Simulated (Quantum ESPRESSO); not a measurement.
# Band structure of BN

A single layer of BN with a hexagonal cell, flat, a = 2.511 Å in the plane. The plot shows bands calculated in Quantum ESPRESSO with the PBE functional (a plane-wave cutoff of 980 eV). Dots are the computed points. Zero is the top of the valence band.

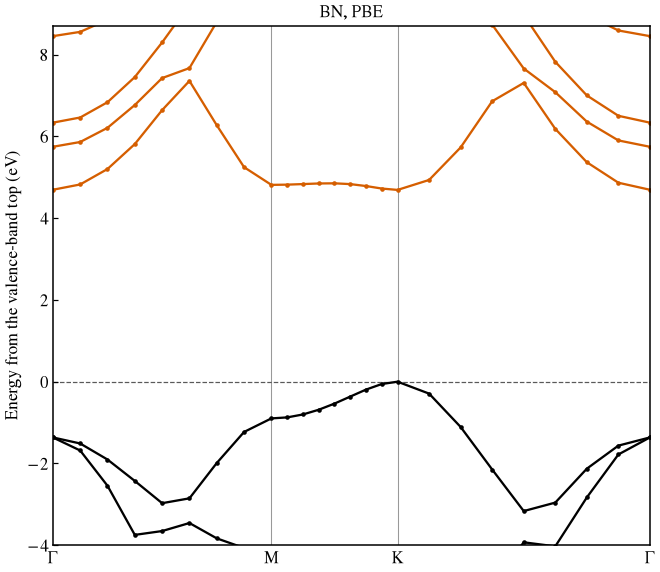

**Where on the path does the valence band peak?** At K.

**Where is the bottom of the conduction band?** At K.

**Is the gap on this path direct, and how large is it?** Direct, 4.69 eV.

Gaps from PBE tend to fall short of measured ones, often by a third or more.

Wall times in the study that this comes from, which may hold more runs than are used here (Quantum ESPRESSO's pw.x, PBE, BN, 2 atoms, cutoff 72 Ry), all on 4 MPI ranks of Arm Neoverse V1, shared host:

| run | k-mesh | wall time |
| --- | --- | --- |
| SCF | 15×15×1 | 5.4 s |
| bands at fixed density | – | 3.1 s |

Each time is that of one step. Some steps read the files of earlier runs, which need not all be listed here.

[This study's Quantum ESPRESSO runs used version 7.5.]
